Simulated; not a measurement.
Pd$_{2}$B: geometry relaxation

The run: geometry relaxation of Pd$_{2}$B (3 atoms in the cell). Method and program: DFT PBE, scalar-relativistic, plane waves, PAW, no spin polarisation.

The structure was made by swapping elements on the sites of another compound; it need not be a known phase. It belongs to a series of runs on one base structure; here: fluorite type (Fm-3m, No. 225). Figures and captions count atoms from 1; the log counts them from 0 in places.

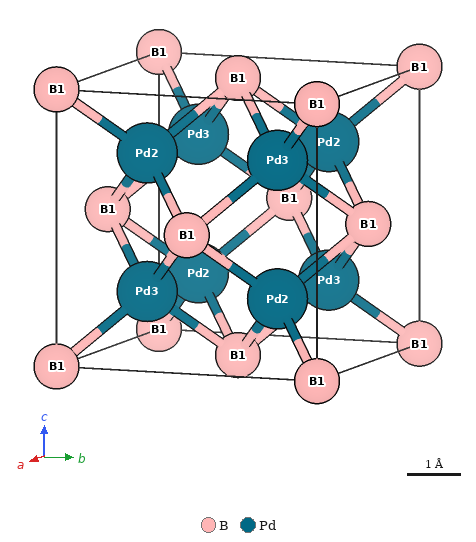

Fig. 1: The input geometry (ball-and-stick view of the cell 4 times as large as that of the calculation, set on its symmetry axes, seen slightly off an axis; atoms are numbered from 1 in the order of the input). Near neighbours in the crystal (not all of them lie inside the picture): B has 8 Pd at 2.29 Å; Pd has 4 B at 2.29 Å.

## The input
```yaml
crystal:
  lattice:
    - [0.0, 2.6457964969, 2.6457964969]
    - [2.6457964969, 0.0, 2.6457964969]
    - [2.6457964969, 2.6457964969, 0.0]
  atoms:
    - { symbol: B, position: [0.0, 0.0, 0.0] }
    - { symbol: Pd, position: [0.25, 0.25, 0.25] }
    - { symbol: Pd, position: [0.75, 0.75, 0.75] }
basis:
  ecutwfc: 420
kpoints:
  mp_grid: { grid: [6, 6, 6] }
hamiltonian:
  xc: pbe
scf:
  occupations: { method: gaussian, width: 0.1 }
  lower_state_search: "off"
output:
  forces: true
  stress: true
  eigenvalues: true
relax:
  adjacent_minimum: "off"
  f_tol: 0.04
  max_steps: 70
  cell: { stress_tol: 0.4 }
```

Run on 1 thread of Arm Neoverse V2, 112 GiB of memory available, shared host.

Launched with:
```bash
dft run input.yaml --threads 1 --pin off --max-ram 2560MiB --backend cpu --events-out ev --progress --plain --runs-dir out
```

## Log
```
Engine: dft, aarch64-unknown-linux-gnu
Pseudopotentials: kind: paw
Pseudopotential: B, paw, valence charge 3, recommended cutoff 420 eV (normal), B.paw
Pseudopotential: Pd, paw, valence charge 18, recommended cutoff 420 eV (normal), Pd.paw
Functional definition: PBE
  parameter kappa = 0.804
  parameter beta = 0.06672455060314922
  exchange = pbe_x(kappa = kappa, mu = beta*pi^2/3)
  correlation = pbe_c(beta = beta)
Crystal: 3 atoms, lattice volume = 37.042 Å³
Basis set: ecut = 420 eV, 725 PW (Γ), exchange–correlation on 54×54×54 points (8 copies of the dense FFT grid, shifted against one another)
Bands: 24, of which v1, the nominal top of the filled ones, is band 20 counted from 1 (19 counted from 0)
Symmetry: 48 space group operations
Space group: Fm-3m (ITA 225), of the structure as read, at distance tolerance 3.3e-5 Å
k-points: 16 of 216
Non-local potential: B, projectors of the file, l = 0: 2, l = 1: 2, l = 2: 1
Non-local potential: Pd, projectors of the file, l = 0: 2, l = 1: 2, l = 2: 2, l = 3: 1
PAW form: soft (Blöchl's): semilocal exchange-correlation on the pseudo side does not see the compensation charge
PAW one-centre angular grid: B, 110 points (default); XC on 64 Gauss nodes
PAW one-centre angular grid: Pd, 590 points (default); XC on 64 Gauss nodes
Initial density: superposition of atomic densities (neutral atoms: chi_scale 0, normalization atom), corrected by the library's trained network
Initial wavefunctions: pseudopotential atomic-orbital guess
Functional: x = pbe(κ = 0.804, μ = 0.2195149727645171), c = pbe(β = 0.06672455060314922)
SCF iter   1: F=—  HF=-14102.004607 eV  |F-HF|=—  |Δ(HF+E_count)|=         —  Δρ=4.85e-3  dr2=7.31e-3  ethr=1.77e-3  ⟨swp⟩=5.4  Hψ=1680  notcnv=0
preconditioner: auto → Kerker (q_TF=auto, 2.752 Å⁻¹)  [metal: Δε(μ)=0.053 eV  Ē_g=8.996 eV  σ=0.100 eV  W_gap=0.29  n_scr=14 (ndim 8)  ℏωp=29.3 eV  f_vac=0.000  D(μ)=1.84/eV (n_scr^D=14)]
SCF iter   2: F=—  HF=-14102.004209 eV  |F-HF|=—  |Δ(HF+E_count)|=   3.97e-4  Δρ=2.40e-3  dr2=2.01e-3  ethr=1.87e-5  ⟨swp⟩=1.2  Hψ=521  notcnv=0
SCF iter   3: F=—  HF=-14102.004116 eV  |F-HF|=—  |Δ(HF+E_count)|=   9.35e-5  Δρ=3.74e-4  dr2=7.11e-5  ethr=5.15e-6  ⟨swp⟩=1.8  Hψ=434  notcnv=0
SCF iter   4: F=—  HF=-14102.004108 eV  |F-HF|=—  |Δ(HF+E_count)|=   7.46e-6  Δρ=9.56e-5  dr2=1.41e-6  ethr=1.82e-7  ⟨swp⟩=1.9  Hψ=462  notcnv=0
iter 5 did not close the SCF: its close was put off for the readings that it lacked (scf_convergence_deferred on its scf_iter line)
SCF iter   5: F=-14102.004110 eV  HF=-14102.004110 eV  |F-HF|=7.62e-8  |Δ(HF+E_count)|=   1.54e-6  Δρ=1.56e-5  dr2=9.73e-8  ethr=3.62e-9  ⟨swp⟩=2.1  Hψ=543  notcnv=0
SCF iter   6: F=-14102.004110 eV  HF=-14102.004110 eV  |F-HF|=1.14e-9  |Δ(HF+E_count)|=   9.21e-8  Δρ=4.35e-6  dr2=1.00e-8  ethr=2.49e-10  ⟨swp⟩=4.1  Hψ=1394  notcnv=0
SCF 1 converged in 6 iterations: F = -14102.004110 eV  dr2 = 1.00e-8
  greatest PAW one-centre occupation: 0.999 electrons in one spin orbital (limit 2), on the Pd atom at site 2 (counted from 0), in its partial waves of l = 0
relax step   1: F+E_penalty+E_count = -14102.00410997 eV  Δ(F+E_penalty+E_count) = +0.000e0 eV  max|allowed force component| = 1.060e-18 eV/Å  Δτ_max = 0.0000 Å  P = +7.773 GPa  Ω = 37.042 Å³  (6 SCF iters, dr2 threshold 1.00e-7 eV, accepted)
Crystal: 3 atoms, lattice volume = 38.559 Å³
Basis set: ecut = 420 eV, 749 PW (Γ), exchange–correlation on 54×54×54 points (8 copies of the dense FFT grid, shifted against one another)
Initial density: handed on by an earlier stage of this run
Initial wavefunctions: those handed on with the density
iter 1 solved again at ethr=1.62e-4 eV; its pass at ethr=3.10e-3 eV (dr2=6.31e-2 eV) is discarded
SCF iter   1: F=—  HF=-14102.048588 eV  |F-HF|=—  |Δ(HF+E_count)|=         —  Δρ=1.02e-2  dr2=6.32e-2  ethr=1.62e-4  ⟨swp⟩=1.0  Hψ=1863  notcnv=0
preconditioner: auto → none  [insulator: Δε(μ)=0.139 eV  Ē_g=8.683 eV  σ=0.100 eV  W_gap=0.61  n_scr=14 (ndim 8)  ℏωp=28.7 eV  f_vac=0.002  D(μ)=1.38/eV (n_scr^D=14)  ε∞_Penn≈11.9]
SCF iter   2: F=—  HF=-14102.036200 eV  |F-HF|=—  |Δ(HF+E_count)|=   1.24e-2  Δρ=3.50e-3  dr2=7.18e-3  ethr=1.62e-4  ⟨swp⟩=1.0  Hψ=384  notcnv=0
SCF iter   3: F=—  HF=-14102.034458 eV  |F-HF|=—  |Δ(HF+E_count)|=   1.74e-3  Δρ=6.09e-4  dr2=1.85e-4  ethr=1.84e-5  ⟨swp⟩=1.8  Hψ=461  notcnv=0
SCF iter   4: F=—  HF=-14102.034435 eV  |F-HF|=—  |Δ(HF+E_count)|=   2.28e-5  Δρ=1.87e-4  dr2=5.48e-6  ethr=4.73e-7  ⟨swp⟩=2.0  Hψ=514  notcnv=0
iter 5 did not close the SCF: its close was put off for the readings that it lacked (scf_convergence_deferred on its scf_iter line)
SCF iter   5: F=-14102.034437 eV  HF=-14102.034437 eV  |F-HF|=7.61e-8  |Δ(HF+E_count)|=   1.37e-6  Δρ=2.35e-5  dr2=1.79e-7  ethr=1.41e-8  ⟨swp⟩=2.6  Hψ=692  notcnv=0
SCF iter   6: F=-14102.034437 eV  HF=-14102.034437 eV  |F-HF|=1.19e-9  |Δ(HF+E_count)|=   2.65e-8  Δρ=4.22e-6  dr2=4.28e-9  ethr=4.58e-10  ⟨swp⟩=2.4  Hψ=1320  notcnv=0
SCF 2 converged in 6 iterations: F = -14102.034437 eV  dr2 = 4.28e-9
relax step   2: F+E_penalty+E_count = -14102.03443663 eV  Δ(F+E_penalty+E_count) = -3.033e-2 eV  max|allowed force component| = 1.002e-17 eV/Å  Δτ_max = 0.0000 Å  P = -0.822 GPa  Ω = 38.559 Å³  energy of the carried Pulay correction = -1.017e-3 eV  (6 SCF iters, dr2 threshold 3.00e-7 eV, accepted)
Crystal: 3 atoms, lattice volume = 38.409 Å³
iter 1 solved again at ethr=1.46e-6 eV; its pass at ethr=3.10e-3 eV (dr2=5.69e-4 eV) is discarded
SCF iter   1: F=—  HF=-14102.035078 eV  |F-HF|=—  |Δ(HF+E_count)|=         —  Δρ=1.02e-3  dr2=6.21e-4  ethr=1.46e-6  ⟨swp⟩=1.6  Hψ=1656  notcnv=0
preconditioner: auto → Kerker (q_TF=auto, 2.735 Å⁻¹)  [metal: Δε(μ)=0.057 eV  Ē_g=8.645 eV  σ=0.100 eV  W_gap=0.31  n_scr=14 (ndim 8)  ℏωp=28.7 eV  f_vac=0.002  D(μ)=1.91/eV (n_scr^D=14)]
SCF iter   2: F=—  HF=-14102.034986 eV  |F-HF|=—  |Δ(HF+E_count)|=   9.16e-5  Δρ=5.45e-4  dr2=1.89e-4  ethr=1.46e-6  ⟨swp⟩=1.0  Hψ=384  notcnv=0
SCF iter   3: F=—  HF=-14102.034949 eV  |F-HF|=—  |Δ(HF+E_count)|=   3.66e-5  Δρ=9.16e-5  dr2=5.11e-6  ethr=4.84e-7  ⟨swp⟩=1.6  Hψ=425  notcnv=0
iter 4 did not close the SCF: its close was put off for the readings that it lacked (scf_convergence_deferred on its scf_iter line)
SCF iter   4: F=-14102.034948 eV  HF=-14102.034948 eV  |F-HF|=2.27e-8  |Δ(HF+E_count)|=   1.05e-6  Δρ=1.91e-5  dr2=6.68e-8  ethr=1.31e-8  ⟨swp⟩=1.9  Hψ=494  notcnv=0
iter 5 did not close the SCF: its close was put off for the readings that it lacked (scf_convergence_deferred on its scf_iter line)
SCF iter   5: F=-14102.034948 eV  HF=-14102.034948 eV  |F-HF|=1.92e-9  |Δ(HF+E_count)|=   3.19e-8  Δρ=3.47e-6  dr2=5.28e-9  ethr=1.71e-10  ⟨swp⟩=2.1  Hψ=534  notcnv=0
SCF iter   6: F=-14102.034948 eV  HF=-14102.034948 eV  |F-HF|=1.02e-10  |Δ(HF+E_count)|=   2.56e-9  Δρ=1.05e-6  dr2=6.65e-10  ethr=1.35e-11  ⟨swp⟩=1.2  Hψ=967  notcnv=0
SCF 3 converged in 6 iterations: F = -14102.034948 eV  dr2 = 6.65e-10
relax step   3: F+E_penalty+E_count = -14102.03494840 eV  Δ(F+E_penalty+E_count) = -5.118e-4 eV  max|allowed force component| = 1.349e-17 eV/Å  Δτ_max = 0.0000 Å  P = -0.054 GPa  Ω = 38.409 Å³  energy of the carried Pulay correction = -9.178e-4 eV  (6 SCF iters, dr2 threshold 3.00e-7 eV, accepted)
Initial wavefunctions: pseudopotential atomic-orbital guess (no wavefunctions were taken with the density)
iter 1 solved again at ethr=1.71e-8 eV; its pass at ethr=3.10e-3 eV (dr2=6.68e-6 eV) is discarded
SCF iter   1: F=—  HF=-14102.035735 eV  |F-HF|=—  |Δ(HF+E_count)|=         —  Δρ=1.52e-4  dr2=5.19e-7  ethr=1.71e-8  ⟨swp⟩=3.6  Hψ=2729  notcnv=0
preconditioner: auto → Kerker (q_TF=auto, 2.735 Å⁻¹)  [metal: Δε(μ)=0.068 eV  Ē_g=8.651 eV  σ=0.100 eV  W_gap=0.37  n_scr=14 (ndim 8)  ℏωp=28.7 eV  f_vac=0.002  D(μ)=1.86/eV (n_scr^D=14)]
SCF iter   2: F=—  HF=-14102.035759 eV  |F-HF|=—  |Δ(HF+E_count)|=   2.40e-5  Δρ=7.74e-5  dr2=1.23e-7  ethr=1.33e-9  ⟨swp⟩=2.1  Hψ=682  notcnv=0
SCF iter   3: F=—  HF=-14102.035767 eV  |F-HF|=—  |Δ(HF+E_count)|=   8.00e-6  Δρ=9.10e-6  dr2=3.47e-9  ethr=3.15e-10  ⟨swp⟩=2.7  Hψ=691  notcnv=0
iter 4 did not close the SCF: its close was put off for the readings that it lacked (scf_convergence_deferred on its scf_iter line)
SCF iter   4: F=-14102.035767 eV  HF=-14102.035767 eV  |F-HF|=9.28e-11  |Δ(HF+E_count)|=   8.59e-8  Δρ=7.10e-7  dr2=9.11e-11  ethr=8.89e-12  ⟨swp⟩=2.0  Hψ=527  notcnv=0
iter 5 did not close the SCF: its close was put off for the readings that it lacked (scf_convergence_deferred on its scf_iter line)
SCF iter   5: F=-14102.035767 eV  HF=-14102.035767 eV  |F-HF|=1.82e-12  |Δ(HF+E_count)|=  1.13e-10  Δρ=1.15e-7  dr2=6.23e-12  ethr=1.00e-12  ⟨swp⟩=1.0  Hψ=384  notcnv=0
SCF iter   6: F=-14102.035767 eV  HF=-14102.035767 eV  |F-HF|=1.82e-12  |Δ(HF+E_count)|=  1.82e-12  Δρ=3.42e-8  dr2=7.23e-13  ethr=1.00e-12  ⟨swp⟩=1.4  Hψ=843  notcnv=0
SCF 4 converged in 6 iterations: F = -14102.035767 eV  dr2 = 7.23e-13
relax step   4: F+E_penalty+E_count = -14102.03576681 eV  Δ(F+E_penalty+E_count) = -8.184e-4 eV  max|allowed force component| = 1.253e-17 eV/Å  Δτ_max = 0.0000 Å  P = -0.061 GPa  Ω = 38.409 Å³  stress off target by 6.13e-2 GPa  SCF on the basis re-selected at this cell (its energy is not comparable with the rows above)  (6 SCF iters)
```

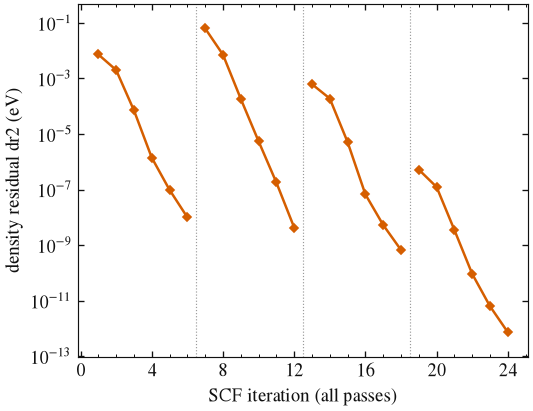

Fig. 2: Convergence of the self-consistent field: density residual dr2 against the SCF iteration. The dotted lines part the SCF passes of the relaxation: geometry steps, rejected trials and re-solves on a re-selected basis. The passes take 6, 6, 6 and 6 iterations.

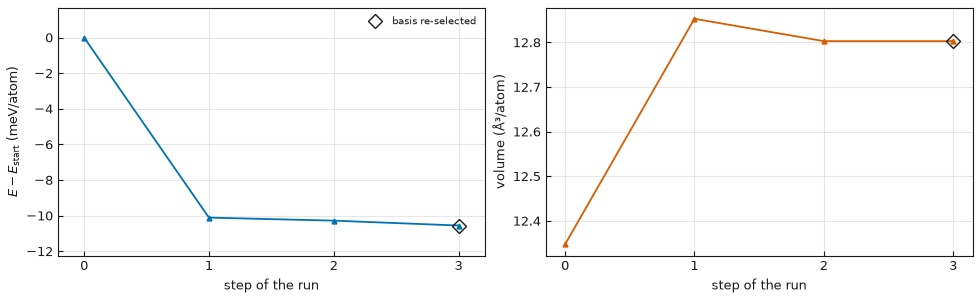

Fig. 3: Progress of the relaxation, step by step (the first geometry is step 0 here and step 1 in the log).

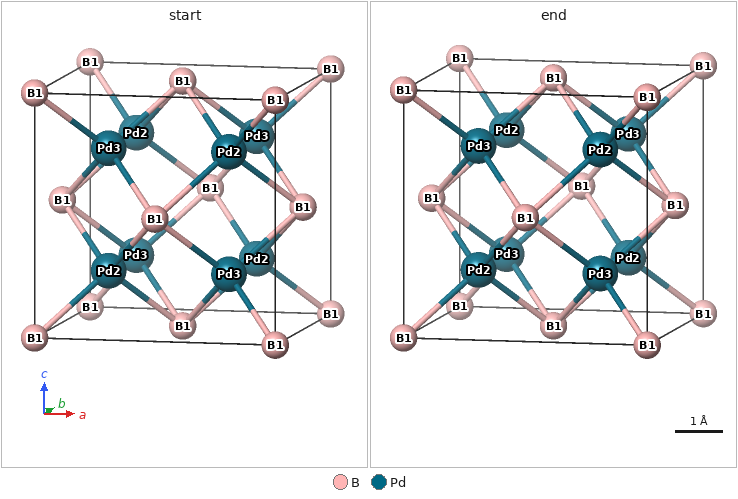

Fig. 4: Before (left) and after (right) the relaxation, at one scale (ball-and-stick view of the cell 4 times as large as that of the calculation, set on its symmetry axes, seen slightly off an axis). The atoms keep their places relative to the cell (all moves are under 0.005 Å). The drawn cell changes as follows: a = b = c 5.292 → 5.356 Å (+1.2 %); the volume changes by +3.7 %. Distances before and after: B1–Pd2 2.291 → 2.319 Å. The space group stays Fm-3m (No. 225). Over 2 geometry steps the energy falls by 10.3 meV per atom. All forces vanish by symmetry, so only the cell relaxes. The pressure goes from 7.77 to −0.06 GPa. A last SCF at the same geometry on a re-selected plane-wave basis shifts the energy by −0.3 meV per atom. (Atoms are counted from 1 in the order of the input.)

```
basis re-selected at this cell: Δ(F+E_penalty+E_count) = -8.184e-4 eV, ΔP = -0.007 GPa vs the last step (what re-selecting the basis moved, of the pressure what is left beyond the Pulay correction that the steps carried, after the strain that the cell walked since its last selection, with what the two solves' SCF thresholds leave and, on support functions, any second-order correction that the steps lacked; it is no measure of the basis error at this ecutwfc). This SCF's stress stands 6.13e-2 GPa from its target on what of the cell is left free (relax.cell.stress_tol is 4.00e-1 GPa) and its largest allowed force component is 1.25e-17 eV/Å (relax.f_tol is 4.00e-2 eV/Å): within both
SCF converged after 6 iterations
Free energy (F): -14102.035767 eV
Harris-Foulkes:  -14102.035767 eV  (|F-HF|=1.82e-12)
Internal energy: -14102.026451 eV  (E = F + TS)
E sigma→0 (E₀):  -14102.031109 eV
Entropy (-TS):   -0.009316 eV (-3.105 meV/atom)
Fermi energy:    17.342107 eV
--- Per-component energies (eV) ---
  E_band       = -355.806197
  E_kinetic    = 1070.754393
  E_local      = -4127.516157  (includes V_loc(G=0)·N_el)
  E_nonlocal   = 444.675251
  E_hartree    = 1688.952167
  E_xc         = -369.227464
  E_vxc        = -461.224622  (∫ρ·V_xc dr)
  E_paw        = -7578.216443  (= ΣΔE_a)
  E_vpaw       = -660.399871  (= ΣTr[D̂ρ^β])
  E_aug_tail   = 0.000439  (compensation charges beyond the density's cutoff)
  E_ewald      = -5231.448637
  E_smearing   = -0.009316  (= −TS)
  E_closure    = 0.000000  (closes the sum)
  Σ components = -14102.035767   (vs F -14102.035767, Δ=0.00e0)
--- Forces (eV/Å), atoms counted from 1 ---
  atom   1  B     -0.00000000     0.00000000    -0.00000000
  atom   2  Pd     0.00000000     0.00000000     0.00000000
  atom   3  Pd    -0.00000000    -0.00000000    -0.00000000
  max |Σ_I F_I| component: 2.89e-18 eV/Å
--- Stress (GPa, compression-positive) ---
       -0.061269       0.000000       0.000000
        0.000000      -0.061269       0.000000
        0.000000       0.000000      -0.061269
  P = ⅓ Tr σ = -0.0613 GPa (-0.613 kbar)
--- Band table (eV; the first three rows and the last of 16) ---
  k-point 0: bands = ["-67.5009", "-67.4218", "-33.3085", "-33.3085", "-33.3085", "-33.0766", "-33.0766", "-33.0766", "7.3082", "11.3374", "11.3374", "11.3374", "12.0430", "12.0430", "16.0374", "16.0374", "16.0374", "17.3008", "17.3008", "21.6326", "22.3769", "22.3769", "22.3769", "25.6403"]
  k-point 1: bands = ["-67.4956", "-67.4270", "-33.2954", "-33.2936", "-33.2936", "-33.0947", "-33.0928", "-33.0928", "7.6825", "11.3878", "11.5529", "11.5529", "12.3023", "12.3023", "15.6774", "15.7946", "15.7946", "16.7228", "16.7228", "20.6916", "22.0529", "22.0529", "22.4373", "25.3377"]
  k-point 2: bands = ["-67.4809", "-67.4413", "-33.2579", "-33.2525", "-33.2525", "-33.1421", "-33.1365", "-33.1365", "8.5411", "11.7105", "12.1132", "12.1132", "13.0386", "13.0386", "15.0032", "15.1132", "15.1132", "15.4992", "15.4992", "17.7146", "21.7073", "21.7073", "23.6303", "25.6697"]
  k-point 15: bands = ["-67.4675", "-67.4543", "-33.3673", "-33.3501", "-33.2697", "-33.1244", "-33.0448", "-33.0325", "9.2892", "11.6273", "12.5559", "12.8178", "12.9940", "13.8803", "14.7266", "15.1441", "15.1808", "15.2434", "15.8366", "16.8084", "18.4064", "18.6173", "25.5568", "26.8029"]
--- Relaxed structure (3 steps of the walk, 3 accepted, 1 SCFs on fresh bases) ---
  F+E_penalty+E_count = -14102.03576681 eV   max|allowed force component| = 1.253e-17 eV/Å   (the final SCF, on the basis selected at the relaxed cell)
  cell:  # Å, volume = 38.4088 Å³
    - [1.7833802115134568e-34, 2.6779360972252677, 2.6779360972252677]
    - [2.6779360972252677, 3.4393761222045238e-34, 2.6779360972252677]
    - [2.6779360972252677, 2.6779360972252677, 4.458450528783642e-34]
  atoms:
    - { symbol: B, position: [3.3671069804007495e-35, -2.1191527160251492e-35, 1.683158567964813e-35] }
    - { symbol: Pd, position: [0.25, 0.25, 0.25] }
    - { symbol: Pd, position: [0.7499999999999999, 0.7499999999999999, 0.7499999999999999] }
```

## Trajectory as extended XYZ (Å, eV, eV/Å), 4 frames, from step=1 to step=4
```
3
Lattice="0.0000 2.6458 2.6458 2.6458 0.0000 2.6458 2.6458 2.6458 0.0000" Properties=species:S:1:pos:R:3:forces:R:3 step=1 energy=-14102.00411 pressure_GPa=7.77
B     0.0000    0.0000    0.0000    0.0000   0.0000   0.0000
Pd    1.3229    1.3229    1.3229    0.0000   0.0000   0.0000
Pd    3.9687    3.9687    3.9687    0.0000   0.0000   0.0000
3
Lattice="0.0000 2.6814 2.6814 2.6814 0.0000 2.6814 2.6814 2.6814 0.0000" Properties=species:S:1:pos:R:3:forces:R:3 step=2 energy=-14102.03444 pressure_GPa=-0.82
B     0.0000    0.0000    0.0000    0.0000   0.0000   0.0000
Pd    1.3407    1.3407    1.3407    0.0000   0.0000   0.0000
Pd    4.0221    4.0221    4.0221    0.0000   0.0000   0.0000
3
Lattice="0.0000 2.6779 2.6779 2.6779 0.0000 2.6779 2.6779 2.6779 0.0000" Properties=species:S:1:pos:R:3:forces:R:3 step=3 energy=-14102.03495 pressure_GPa=-0.05
B     0.0000    0.0000    0.0000    0.0000   0.0000   0.0000
Pd    1.3390    1.3390    1.3390    0.0000   0.0000   0.0000
Pd    4.0169    4.0169    4.0169    0.0000   0.0000   0.0000
3
Lattice="0.0000 2.6779 2.6779 2.6779 0.0000 2.6779 2.6779 2.6779 0.0000" Properties=species:S:1:pos:R:3:forces:R:3 step=4 energy=-14102.03577 pressure_GPa=-0.06
B     0.0000    0.0000    0.0000    0.0000   0.0000   0.0000
Pd    1.3390    1.3390    1.3390    0.0000   0.0000   0.0000
Pd    4.0169    4.0169    4.0169    0.0000   0.0000   0.0000
```

## Results in brief

- outcome: converged
- space group (tolerance 0.01 Å): Fm-3m (225)
- electrons treated: 39
- free energy: −14102.0358 eV
- Fermi energy: 17.342 eV
- gap on the k-point mesh: none (metallic)
- pressure: −0.06 GPa
- final volume: 38.41 Å³
- largest force (length of the vector) at the end: under 0.001 eV/Å
- final cell: a = 3.787 Å, b = 3.787 Å, c = 3.787 Å, α = 60.00°, β = 60.00°, γ = 60.00°
- wall time: 3.8 s
- peak memory: 0.29 GiB
